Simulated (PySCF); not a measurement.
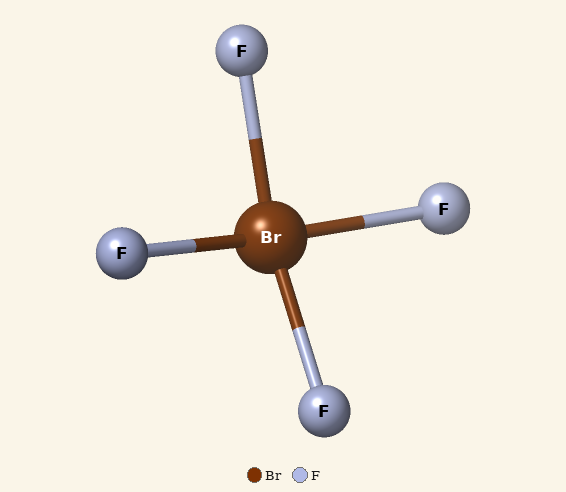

Simulated data, not a measurement (program: PySCF).

Ball-and-stick drawing of a structure. Every bond is drawn as one stick, whatever its order.

The species is neutral and a spin doublet.

Which formula does it have?

BrF4, 5 atoms: 1 bromine and 4 fluorine.

Count the bonded pairs by element.

4 Br–F. Sticks follow a distance rule.

Timing: the PySCF run behind this (5 atoms in its input) took 26 s (wall time) on 4 threads (processor not recorded).
